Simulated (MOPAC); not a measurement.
## Run report: CH$_{4}$Cl$_{2}$HfOS, frequency calculation (part 1 of 3)

The run: frequency calculation of CH$_{4}$Cl$_{2}$HfOS. Method and program: PM7-, closed shell (MOPAC 23.2.5).

The geometry was optimised with PM7-.

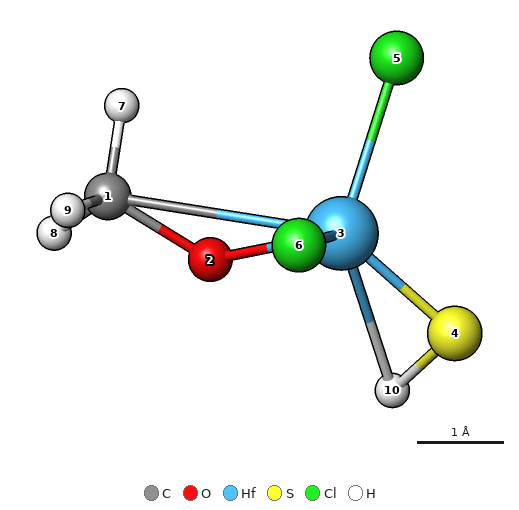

Fig. 1: The structure (ball-and-stick view, seen at a tilt; atoms are numbered from 1 in the order of the input). Sticks mark near contacts.

**Input file (ch4cl2hfos.mop)**
```
PM7- SINGLET THERMO FORCE AUX(PRECISION=6) T=10M THREADS=1
CH4Cl2HfOS charge 0

C     -1.533068 1     0.440107 1    -0.271477 1
O     -0.398366 1    -0.400502 1    -0.112117 1
Hf     1.347834 1     0.234660 1     0.283423 1
S      2.519652 1    -1.173421 1     0.414571 1
Cl     1.983642 1     1.668910 1    -1.217841 1
Cl     1.322512 1     1.428493 1     2.096809 1
H     -1.391579 1     1.153721 1    -1.093844 1
H     -2.332935 1    -0.271914 1    -0.529633 1
H     -1.778108 1     0.951245 1     0.668975 1
H      1.564241 1    -2.189748 1     0.145890 1
```

Run as:
```bash
mopac ch4cl2hfos.mop
```

**What the program printed**
```
MOPAC v23.2.5
PM7- CALCULATION RESULTS

 *  PM7        - The PM7 Hamiltonian to be used
 *  SINGLET    - SPIN STATE DEFINED AS A SINGLET
 *  FORCE      - FORCE CALCULATION SPECIFIED
 *  THREADS=1  - MULTI-THREADING NOT USED
 *  AUX        - OUTPUT AUXILIARY INFORMATION
 *  THERMO     - THERMODYNAMIC QUANTITIES TO BE CALCULATED
PM7- SINGLET THERMO FORCE AUX(PRECISION=6) T=10M THREADS=1
 CH4Cl2HfOS charge 0

   ATOM   CHEMICAL          X               Y               Z
  NUMBER   SYMBOL      (ANGSTROMS)     (ANGSTROMS)     (ANGSTROMS)

     1       C         -1.53306800  *   0.44010700  *  -0.27147700  *
     2       O         -0.39836600  *  -0.40050200  *  -0.11211700  *
     3      Hf          1.34783400  *   0.23466000  *   0.28342300  *
     4       S          2.51965200  *  -1.17342100  *   0.41457100  *
     5      Cl          1.98364200  *   1.66891000  *  -1.21784100  *
     6      Cl          1.32251200  *   1.42849300  *   2.09680900  *
     7       H         -1.39157900  *   1.15372100  *  -1.09384400  *
     8       H         -2.33293500  *  -0.27191400  *  -0.52963300  *
     9       H         -1.77810800  *   0.95124500  *   0.66897500  *
    10       H          1.56424100  *  -2.18974800  *   0.14589000  *

          CARTESIAN COORDINATES

    NO.       ATOM           X           Y           Z

     1         C         -1.5331      0.4401     -0.2715
     2         O         -0.3984     -0.4005     -0.1121
     3        Hf          1.3478      0.2347      0.2834
     4         S          2.5197     -1.1734      0.4146
     5        Cl          1.9836      1.6689     -1.2178
     6        Cl          1.3225      1.4285      2.0968
     7         H         -1.3916      1.1537     -1.0938
     8         H         -2.3329     -0.2719     -0.5296
     9         H         -1.7781      0.9512      0.6690
    10         H          1.5642     -2.1897      0.1459

           Empirical Formula: C H4 O Hf S Cl2  =    10 atoms

      MOLECULAR POINT GROUP   :   Cs

 SINGLET STATE CALCULATION

      RHF CALCULATION, NO. OF DOUBLY OCCUPIED LEVELS = 19

 ALL CONVERGERS ARE NOW FORCED ON
 SHIFT=10, PULAY ON, CAMP-KING ON
 AND ITERATION COUNTER RESET

          HEAT OF FORMATION =    -386.059403 KCALS/MOLE

          CARTESIAN COORDINATE DERIVATIVES

   NUMBER  ATOM         X            Y            Z

     1       C      0.002247     0.006461    -0.001464
     2       O     -0.004681    -0.052938    -0.005943
     3      Hf      0.016886     0.071120     0.006295
     4       S     -0.006842    -0.048128    -0.003215
     5      Cl     -0.008077    -0.004419    -0.010913
     6      Cl     -0.004901     0.003845     0.017612
     7       H      0.004558    -0.011920    -0.008865
     8       H      0.006257     0.017734     0.002087
     9       H     -0.008053    -0.000811     0.007566
    10       H      0.002606     0.019056    -0.003160

 DIPOLE           X         Y         Z       TOTAL
 POINT-CHG.     1.249    -3.315     0.024     3.543
 HYBRID        -0.082    -0.329    -0.002     0.339
 SUM            1.167    -3.644     0.022     3.827

          GRADIENT NORM =   0.11099

          TIME FOR SCF CALCULATION =    1.33

          TIME FOR DERIVATIVES     =    0.01

          MOLECULAR WEIGHT =  313.50

          ROTATIONAL CONSTANTS IN CM(-1)

          A =    0.04236017   B =    0.03876049   C =    0.03768372

           PRINCIPAL MOMENTS OF INERTIA IN UNITS OF 10**(-40)*GRAM-CM**2

          A =      660.8272   B =      722.1981   C =      742.8340

          ORIENTATION OF MOLECULE IN FORCE CALCULATION

    NO.       ATOM         X         Y         Z

     1          C      -2.3781   -1.6515    0.0006
     2          O      -0.9570   -1.6515    0.0006
     3         Hf       0.1060   -0.0770    0.0006
     4          S       1.8892   -0.5163    0.0091
     5         Cl      -0.4031    1.1732   -1.7003
     6         Cl      -0.4171    1.1851    1.6882
     7          H      -2.7794   -1.1424   -0.8855
     8          H      -2.6245   -2.7243   -0.0426
     9          H      -2.7706   -1.2159    0.9290
    10          H       1.6974   -1.9238    0.0089

    FIRST DERIVATIVES WILL BE USED IN THE CALCULATION OF SECOND DERIVATIVES

          ESTIMATED TIME TO COMPLETE CALCULATION =       80.16 SECONDS

    FOR POINT-GROUP Cs   THERE ARE   2 UNIQUE SYMMETRY FUNCTIONS.

 ALL CONVERGERS ARE NOW FORCED ON
 SHIFT=10, PULAY ON, CAMP-KING ON
 AND ITERATION COUNTER RESET

 ALL CONVERGERS ARE NOW FORCED ON
 SHIFT=10, PULAY ON, CAMP-KING ON
 AND ITERATION COUNTER RESET

 STEP:   1 TIME =     2.66 SECS, INTEGRAL =      2.66 TIME LEFT:    596.00

 ALL CONVERGERS ARE NOW FORCED ON
 SHIFT=10, PULAY ON, CAMP-KING ON
 AND ITERATION COUNTER RESET

 ALL CONVERGERS ARE NOW FORCED ON
 SHIFT=10, PULAY ON, CAMP-KING ON
 AND ITERATION COUNTER RESET

 STEP:   2 TIME =     2.66 SECS, INTEGRAL =      5.32 TIME LEFT:    593.35

 ALL CONVERGERS ARE NOW FORCED ON
 SHIFT=10, PULAY ON, CAMP-KING ON
 AND ITERATION COUNTER RESET

 STEP:   3 TIME =     1.34 SECS, INTEGRAL =      6.66 TIME LEFT:    592.01

 ALL CONVERGERS ARE NOW FORCED ON
 SHIFT=10, PULAY ON, CAMP-KING ON
 AND ITERATION COUNTER RESET

 ALL CONVERGERS ARE NOW FORCED ON
 SHIFT=10, PULAY ON, CAMP-KING ON
 AND ITERATION COUNTER RESET

 STEP:   4 TIME =     2.66 SECS, INTEGRAL =      9.31 TIME LEFT:    589.35

 ALL CONVERGERS ARE NOW FORCED ON
 SHIFT=10, PULAY ON, CAMP-KING ON
 AND ITERATION COUNTER RESET

 ALL CONVERGERS ARE NOW FORCED ON
 SHIFT=10, PULAY ON, CAMP-KING ON
 AND ITERATION COUNTER RESET

 STEP:   5 TIME =     2.65 SECS, INTEGRAL =     11.96 TIME LEFT:    586.70

 ALL CONVERGERS ARE NOW FORCED ON
 SHIFT=10, PULAY ON, CAMP-KING ON
 AND ITERATION COUNTER RESET

 STEP:   6 TIME =     1.34 SECS, INTEGRAL =     13.30 TIME LEFT:    585.36

 ALL CONVERGERS ARE NOW FORCED ON
 SHIFT=10, PULAY ON, CAMP-KING ON
 AND ITERATION COUNTER RESET

 STEP:   7 TIME =     1.34 SECS, INTEGRAL =     14.64 TIME LEFT:    584.02

 ALL CONVERGERS ARE NOW FORCED ON
 SHIFT=10, PULAY ON, CAMP-KING ON
 AND ITERATION COUNTER RESET

 ALL CONVERGERS ARE NOW FORCED ON
 SHIFT=10, PULAY ON, CAMP-KING ON
 AND ITERATION COUNTER RESET

 STEP:   8 TIME =     2.66 SECS, INTEGRAL =     17.30 TIME LEFT:    581.36

 ALL CONVERGERS ARE NOW FORCED ON
 SHIFT=10, PULAY ON, CAMP-KING ON
 AND ITERATION COUNTER RESET

 ALL CONVERGERS ARE NOW FORCED ON
 SHIFT=10, PULAY ON, CAMP-KING ON
 AND ITERATION COUNTER RESET

 STEP:   9 TIME =     2.67 SECS, INTEGRAL =     19.98 TIME LEFT:    578.69

 ALL CONVERGERS ARE NOW FORCED ON
 SHIFT=10, PULAY ON, CAMP-KING ON
 AND ITERATION COUNTER RESET

 ALL CONVERGERS ARE NOW FORCED ON
 SHIFT=10, PULAY ON, CAMP-KING ON
 AND ITERATION COUNTER RESET

 STEP:  10 TIME =     2.66 SECS, INTEGRAL =     22.64 TIME LEFT:    576.02

 ALL CONVERGERS ARE NOW FORCED ON
 SHIFT=10, PULAY ON, CAMP-KING ON
 AND ITERATION COUNTER RESET

 ALL CONVERGERS ARE NOW FORCED ON
 SHIFT=10, PULAY ON, CAMP-KING ON
 AND ITERATION COUNTER RESET

 STEP:  11 TIME =     2.71 SECS, INTEGRAL =     25.35 TIME LEFT:    573.32

 ALL CONVERGERS ARE NOW FORCED ON
 SHIFT=10, PULAY ON, CAMP-KING ON
 AND ITERATION COUNTER RESET

 STEP:  12 TIME =     1.36 SECS, INTEGRAL =     26.71 TIME LEFT:    571.95

 ALL CONVERGERS ARE NOW FORCED ON
 SHIFT=10, PULAY ON, CAMP-KING ON
 AND ITERATION COUNTER RESET

 ALL CONVERGERS ARE NOW FORCED ON
 SHIFT=10, PULAY ON, CAMP-KING ON
 AND ITERATION COUNTER RESET

 STEP:  13 TIME =     2.66 SECS, INTEGRAL =     29.38 TIME LEFT:    569.29

 ALL CONVERGERS ARE NOW FORCED ON
 SHIFT=10, PULAY ON, CAMP-KING ON
 AND ITERATION COUNTER RESET

 ALL CONVERGERS ARE NOW FORCED ON
 SHIFT=10, PULAY ON, CAMP-KING ON
 AND ITERATION COUNTER RESET

 STEP:  14 TIME =     2.68 SECS, INTEGRAL =     32.05 TIME LEFT:    566.61

 ALL CONVERGERS ARE NOW FORCED ON
 SHIFT=10, PULAY ON, CAMP-KING ON
 AND ITERATION COUNTER RESET

 ALL CONVERGERS ARE NOW FORCED ON
 SHIFT=10, PULAY ON, CAMP-KING ON
 AND ITERATION COUNTER RESET

 STEP:  15 TIME =     2.67 SECS, INTEGRAL =     34.72 TIME LEFT:    563.94
 STEP:  16                       INTEGRAL =     34.72 TIME LEFT:    563.94
 STEP:  17                       INTEGRAL =     34.72 TIME LEFT:    563.94
 STEP:  18                       INTEGRAL =     34.72 TIME LEFT:    563.94

 ALL CONVERGERS ARE NOW FORCED ON
 SHIFT=10, PULAY ON, CAMP-KING ON
 AND ITERATION COUNTER RESET

 ALL CONVERGERS ARE NOW FORCED ON
 SHIFT=10, PULAY ON, CAMP-KING ON
 AND ITERATION COUNTER RESET

 STEP:  19 TIME =     2.68 SECS, INTEGRAL =     37.40 TIME LEFT:    561.26
 STEP:  20 TIME =     0.03 SECS, INTEGRAL =     37.43 TIME LEFT:    561.23

 ALL CONVERGERS ARE NOW FORCED ON
 SHIFT=10, PULAY ON, CAMP-KING ON
 AND ITERATION COUNTER RESET

 STEP:  21 TIME =     1.36 SECS, INTEGRAL =     38.79 TIME LEFT:    559.88

 ALL CONVERGERS ARE NOW FORCED ON
 SHIFT=10, PULAY ON, CAMP-KING ON
 AND ITERATION COUNTER RESET

 STEP:  22 TIME =     1.36 SECS, INTEGRAL =     40.15 TIME LEFT:    558.52
 STEP:  23 TIME =     0.02 SECS, INTEGRAL =     40.17 TIME LEFT:    558.49

 ALL CONVERGERS ARE NOW FORCED ON
 SHIFT=10, PULAY ON, CAMP-KING ON
 AND ITERATION COUNTER RESET

 STEP:  24 TIME =     1.36 SECS, INTEGRAL =     41.53 TIME LEFT:    557.13
 STEP:  25                       INTEGRAL =     41.53 TIME LEFT:    557.13
 STEP:  26                       INTEGRAL =     41.53 TIME LEFT:    557.13
 STEP:  27                       INTEGRAL =     41.53 TIME LEFT:    557.13

 ALL CONVERGERS ARE NOW FORCED ON
 SHIFT=10, PULAY ON, CAMP-KING ON
 AND ITERATION COUNTER RESET

 ALL CONVERGERS ARE NOW FORCED ON
 SHIFT=10, PULAY ON, CAMP-KING ON
 AND ITERATION COUNTER RESET

 STEP:  28 TIME =     2.69 SECS, INTEGRAL =     44.22 TIME LEFT:    554.44

 ALL CONVERGERS ARE NOW FORCED ON
 SHIFT=10, PULAY ON, CAMP-KING ON
 AND ITERATION COUNTER RESET

 ALL CONVERGERS ARE NOW FORCED ON
 SHIFT=10, PULAY ON, CAMP-KING ON
 AND ITERATION COUNTER RESET

 STEP:  29 TIME =     2.70 SECS, INTEGRAL =     46.92 TIME LEFT:    551.75

 ALL CONVERGERS ARE NOW FORCED ON
 SHIFT=10, PULAY ON, CAMP-KING ON
 AND ITERATION COUNTER RESET

 STEP:  30 TIME =     1.36 SECS, INTEGRAL =     48.28 TIME LEFT:    550.39

(To convert to Hartree/Bohr^2, multiply by (10^(-21) x N x a0^2)/(4.184 x 627.51) =  0.0642)

           FORCE MATRIX IN MILLIDYNES/ANGSTROM

                  C  1       O  2      Hf  3       S  4      Cl  5      Cl  6
 ------------------------------------------------------------------------------
     C    1  10.919862
     O    2   3.841204   8.996949
    Hf    3   0.825362   5.172014  14.553190
     S    4   0.094463   0.373866   8.201737   9.257670
    Cl    5   0.073439   0.283325   3.575838   0.406322   3.995799
    Cl    6   0.072980   0.283658   3.578990   0.405083   0.362318   3.995799
     H    7   3.379689   0.652225   0.149512   0.009830   0.017050   0.006605
     H    8   3.357525   0.769674   0.074731   0.017613   0.011898   0.011524
     H    9   3.378356   0.658218   0.145840   0.009594   0.006308   0.017107
     H   10   0.021532   0.148097   0.665144   2.782627   0.048060   0.049517

                  H  7       H  8       H  9       H 10
 ------------------------------------------------------
     H    7   4.110219
     H    8   0.459506   4.123994
     H    9   0.453927   0.458971   4.110219
     H   10   0.003361   0.005124   0.003353   3.131008

          HEAT OF FORMATION =    -386.059403 KCALS/MOLE

          ZERO POINT ENERGY      31.278 KCAL/MOL

         NOTE: SYSTEM IS NOT A GROUND STATE, THEREFORE ZERO POINT
         ENERGY IS NOT MEANINGFULL. ZERO POINT ENERGY PRINTED
         DOES NOT INCLUDE THE  1 IMAGINARY FREQUENCIES

           NORMAL COORDINATE ANALYSIS (Total motion = 1 Angstrom)

   Root No.       1         2         3         4         5         6         7         8

                 1 A"      2 A"      1 A'      2 A'      3 A"      3 A'      4 A"      4 A'

                -140.0      92.6     113.3     128.2     141.5     149.8     155.0     231.7

           1    0.0000   -0.0000   -0.0034    0.0212   -0.0002   -0.0304    0.0000   -0.0913
           2    0.0002   -0.0001    0.1482   -0.0986    0.0010    0.0823    0.0003   -0.0680
           3    0.0549   -0.0101   -0.0006    0.0010    0.1085   -0.0011    0.0817    0.0002
           4   -0.0000    0.0000    0.0028    0.0163   -0.0002   -0.0251   -0.0001   -0.1007
           5    0.0001    0.0005    0.0169    0.0173   -0.0001   -0.0144   -0.0003    0.1042
           6    0.0114    0.1180    0.0000   -0.0004   -0.0126   -0.0002   -0.0902   -0.0005
           7   -0.0000   -0.0000    0.0203   -0.0156   -0.0000   -0.0175    0.0000    0.0163
           8   -0.0000   -0.0001    0.0112    0.0371   -0.0002   -0.0193   -0.0001    0.0007
           9   -0.0059   -0.0192   -0.0001   -0.0002   -0.0031    0.0001   -0.0281   -0.0000
          10   -0.0000   -0.0000    0.0139   -0.0329    0.0001    0.0171    0.0000    0.0221
          11   -0.0000    0.0000   -0.0140   -0.0343    0.0003    0.1201    0.0002    0.0148
          12    0.0069    0.0170    0.0002    0.0002   -0.0227    0.0000    0.1497   -0.0000
          13    0.0159   -0.0010   -0.0560    0.0479    0.0461    0.0446   -0.0519   -0.0127
          14    0.0104    0.0263   -0.0582   -0.0596    0.0238   -0.0223    0.0139   -0.0161
          15   -0.0034    0.0098   -0.0243   -0.0946   -0.0027   -0.0272    0.0055    0.0032
          16   -0.0159    0.0011   -0.0562    0.0473   -0.0459    0.0453    0.0517   -0.0129
          17   -0.0103   -0.0262   -0.0580   -0.0593   -0.0236   -0.0221   -0.0137   -0.0161
          18   -0.0033    0.0100    0.0247    0.0950   -0.0026    0.0275    0.0053   -0.0031
          19   -0.0392    0.0635    0.0346   -0.0143   -0.0508   -0.0016   -0.0826   -0.1280
          20    0.2395   -0.0638    0.1775   -0.1267   -0.1706    0.1039   -0.0819   -0.1062
          21    0.2011   -0.0718    0.0018   -0.0009    0.0371   -0.0002    0.0726   -0.0038
          22   -0.0001    0.0000   -0.0968    0.1063   -0.0005   -0.1005    0.0002    0.0350
          23   -0.0008    0.0001    0.1695   -0.1181    0.0020    0.0981    0.0008   -0.0975
          24   -0.2128    0.0447   -0.0007    0.0024    0.3350   -0.0028    0.2098    0.0001
          25    0.0394   -0.0637    0.0344   -0.0134    0.0507   -0.0020    0.0826   -0.1281
          26   -0.2378    0.0631    0.1774   -0.1247    0.1722    0.1013    0.0823   -0.1064
          27    0.2030   -0.0722   -0.0035    0.0025    0.0357   -0.0010    0.0719    0.0046
          28   -0.0000    0.0002   -0.0653   -0.1298    0.0011    0.2561   -0.0006    0.2200
          29    0.0001    0.0020   -0.0105   -0.0265    0.0002    0.1028   -0.0005    0.0107
          30    0.0391    0.5044    0.0008   -0.0004   -0.0496   -0.0003   -0.0586    0.0002

   Root No.       9        10        11        12        13        14        15        16

                 5 A"      5 A'      6 A"      6 A'      7 A'      8 A'      9 A'      7 A"

                 239.3     445.4     464.0     487.7     698.0     739.0    1106.4    1137.5
```

Run time: the MOPAC run behind this (10 atoms in its input) took 50 s of wall time on one thread of Arm Neoverse N1. The host was shared with other jobs, which can slow a run.
